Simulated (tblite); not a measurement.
**C3H5Sb (SMILES C#[C][SbH][CH3]): GFN2-xTB**

Aim: the vertical ionisation energy of C3H5Sb at GFN2-xTB, from 2 runs. 

Program for the calculation: tblite 0.8.0.

17 further runs of the same task are left out: 17 set aside as unsound or not needed.

## (1) Starting point

C3H5Sb has 9 atoms, charge 0, and is taken as a singlet. As SMILES, `C#[C][SbH][CH3]`. The shape comes from GFN2-xTB, which is rough for such elements, and wasn't checked as a minimum.

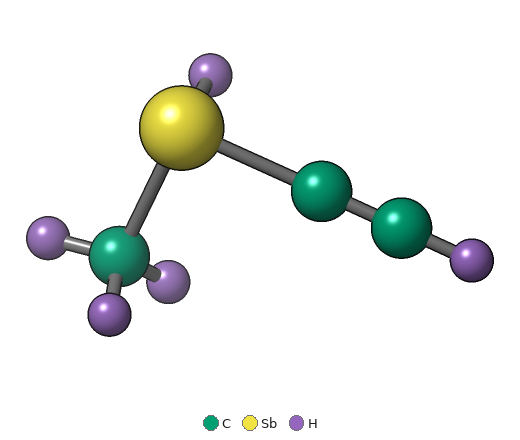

Viewed from a chosen angle; carbon teal, antimony yellow, hydrogen purple.

## (2) Energy and forces at GFN2-xTB

Input file job.py:

```python
# GFN2-xTB energy and gradient
import json
import numpy as np
from tblite.interface import Calculator

symbols = ["C", "C", "Sb", "C", "H", "H", "H", "H", "H"]
numbers = np.array([6, 6, 51, 6, 1, 1, 1, 1, 1])
positions = np.array([  # bohr
    [1.067147, 1.741024, -4.295914],
    [1.408073, 1.324925, -2.091039],
    [2.244654, 0.436640, 1.657517],
    [-1.103260, -1.880712, 2.031909],
    [0.716546, 2.132707, -6.216216],
    [0.661026, 3.079176, 2.630178],
    [-2.707297, -0.925852, 1.188524],
    [-0.805477, -3.670963, 1.080867],
    [-1.481394, -2.236944, 4.014156],
])

xtb = Calculator("GFN2-xTB", numbers, positions, charge=0, uhf=0)
xtb.set("verbosity", 0)
xtb.set("accuracy", 0.1)
xtb.add("spin-polarization", 1.0)
sp = xtb.singlepoint()

print(f"Energy: {sp.get('energy') * 2625.4996:.8f} kJ/mol")
eps = np.atleast_2d(sp.get("orbital-energies")) * 27.211386
occ = np.atleast_2d(sp.get("orbital-occupations"))
filled = occ.sum(axis=0) if eps.shape[0] == 1 else occ[0]
homo = np.nonzero(filled > 0.5)[0].max()
print(f"HOMO {eps[0, homo]:.4f} eV")
if homo + 1 < eps.shape[1]:
    print(f"LUMO {eps[0, homo + 1]:.4f} eV, gap {eps[0, homo + 1] - eps[0, homo]:.4f} eV")
mu = sp.get("dipole") * 2.541746
print(f"Dipole moment: {np.linalg.norm(mu):.4f} D, components " + " ".join(f"{c:.4f}" for c in mu))
q = sp.get("charges")
g = sp.get("gradient")
print("atom     charge      dE/dx        dE/dy        dE/dz   (Eh/bohr)")
for i, s in enumerate(symbols):
    print(f"{s:<2}{i + 1:<3} {q[i]:9.4f} {g[i, 0]:12.7f} {g[i, 1]:12.7f} {g[i, 2]:12.7f}")
print(f"gradient norm {np.linalg.norm(g):.6f} Eh/bohr")
out = {k: np.asarray(sp.get(k)).tolist() for k in ("energy", "gradient", "charges", "dipole", "orbital-energies", "orbital-occupations")}
out.update(symbols=symbols, positions=(positions * 0.529177210903).tolist())
json.dump(out, open("results.json", "w"))
```

The run is started by

```sh
$ python job.py
```

Log:

```text
Energy: -29072.34266887 kJ/mol
HOMO -10.2099 eV
LUMO -5.7128 eV, gap 4.4972 eV
Dipole moment: 1.1710 D, components 0.2810 -0.9736 0.5869
atom     charge      dE/dx        dE/dy        dE/dz   (Eh/bohr)
C 1     -0.0879    0.0001724   -0.0001062    0.0005051
C 2     -0.1018   -0.0001789    0.0001496   -0.0005096
Sb3      0.2605    0.0000923    0.0000860   -0.0000891
C 4     -0.1579    0.0002912    0.0000400   -0.0001285
H 5      0.0707    0.0000050   -0.0000406   -0.0000759
H 6     -0.0759    0.0000039   -0.0000115    0.0000955
H 7      0.0449   -0.0001859    0.0000617   -0.0000316
H 8      0.0242   -0.0000566   -0.0000426   -0.0000167
H 9      0.0232   -0.0001433   -0.0001365    0.0002507
gradient norm 0.000949 Eh/bohr
```

Run time: 0.26 s. Hardware: 1 thread of Intel Xeon at 2.50GHz (Skylake/Cascade Lake), shared host.

## (3) The doublet cation

Input file run.py:

```python
import json
import numpy as np
from tblite.interface import Calculator

symbols = ["C", "C", "Sb", "C", "H", "H", "H", "H", "H"]
numbers = np.array([6, 6, 51, 6, 1, 1, 1, 1, 1])
positions = np.array([
    [0.564710, 0.921310, -2.273300],
    [0.745120, 0.701120, -1.106530],
    [1.187820, 0.231060, 0.877120],
    [-0.583820, -0.995230, 1.075240],
    [0.379180, 1.128580, -3.289480],
    [0.349800, 1.629430, 1.391830],
    [-1.432640, -0.489940, 0.628940],
    [-0.426240, -1.942590, 0.571970],
    [-0.783920, -1.183740, 2.124200],
]) / 0.5291772  # angstrom to bohr

calc = Calculator("GFN2-xTB", numbers, positions, charge=1, uhf=1)
calc.set("verbosity", 0)
calc.set("accuracy", 0.1)
calc.add("spin-polarization", 1.0)
wfn = calc.singlepoint()

print(f"E(total): {wfn.get('energy') * 2625.4996:.8f} kJ/mol")
eps = np.atleast_2d(wfn.get("orbital-energies")) * 27.211386
occ = np.atleast_2d(wfn.get("orbital-occupations"))
filled = occ.sum(axis=0) if eps.shape[0] == 1 else occ[0]
homo = np.nonzero(filled > 0.5)[0].max()
print(f"HOMO {eps[0, homo]:.4f} eV")
if homo + 1 < eps.shape[1]:
    print(f"LUMO {eps[0, homo + 1]:.4f} eV, gap {eps[0, homo + 1] - eps[0, homo]:.4f} eV")
mu = wfn.get("dipole") * 2.541746
print(f"|mu|: {np.linalg.norm(mu):.4f} D, components " + " ".join(f"{c:.4f}" for c in mu))
q = wfn.get("charges")
g = wfn.get("gradient")
print("atom     charge      dE/dx        dE/dy        dE/dz   (Eh/bohr)")
for i, s in enumerate(symbols):
    print(f"{s:<2}{i + 1:<3} {q[i]:9.4f} {g[i, 0]:12.7f} {g[i, 1]:12.7f} {g[i, 2]:12.7f}")
print(f"gradient norm {np.linalg.norm(g):.6f} Eh/bohr")
out = {k: np.asarray(wfn.get(k)).tolist() for k in ("energy", "gradient", "charges", "dipole", "orbital-energies", "orbital-occupations")}
out.update(symbols=symbols, positions=(positions * 0.529177210903).tolist())
json.dump(out, open("results.json", "w"))
```

The run is started by

```sh
$ python run.py
```

Log:

```text
E(total): -27801.12395936 kJ/mol
HOMO -16.4604 eV
LUMO -11.9325 eV, gap 4.5279 eV
|mu|: 4.1966 D, components 3.5327 0.3582 2.2369
atom     charge      dE/dx        dE/dy        dE/dz   (Eh/bohr)
C 1      0.0027   -0.0017604   -0.0009002    0.0081768
C 2     -0.0443   -0.0096275    0.0039972   -0.0123767
Sb3      0.5182    0.0183736   -0.0094138    0.0098808
C 4     -0.1596    0.0008227    0.0151632   -0.0056181
H 5      0.1804    0.0030451   -0.0014261    0.0032367
H 6      0.1147   -0.0078771   -0.0046212   -0.0045472
H 7      0.1394   -0.0024644   -0.0059373    0.0026327
H 8      0.1249    0.0002573    0.0026567    0.0007711
H 9      0.1235   -0.0007692    0.0004816   -0.0021561
gradient norm 0.036138 Eh/bohr
```

It took 0.37 s on 1 thread of Intel Xeon at 2.50GHz (Skylake/Cascade Lake), shared host.

## (4) Outcome

At GFN2-xTB:

```
                                             quantity         value
                         singlet C3H5Sb: total energy  -11.07307 Eh
                        singlet C3H5Sb: dipole moment        1.17 D
                          singlet C3H5Sb: HOMO energy     -10.21 eV
                          singlet C3H5Sb: LUMO energy      -5.71 eV
                        singlet C3H5Sb: HOMO–LUMO gap       4.50 eV
             singlet C3H5Sb: largest force on an atom    0.029 eV/Å
                         doublet cation: total energy  -10.58889 Eh
doublet cation: HOMO energy (as the program lists it)     -16.46 eV
doublet cation: LUMO energy (as the program lists it)     -11.93 eV
             doublet cation: largest force on an atom    1.177 eV/Å
   vertical ionisation energy (to the doublet cation)     13.175 eV
```

**Reading.** Removing an electron at fixed nuclei costs 13.18 eV (304 kcal/mol). xTB total energies overstate such differences by several eV unless an empirical shift is taken off; none is applied here. Mulliken charges (doublet cation) run from -0.16 on C4 to +0.52 on Sb3.
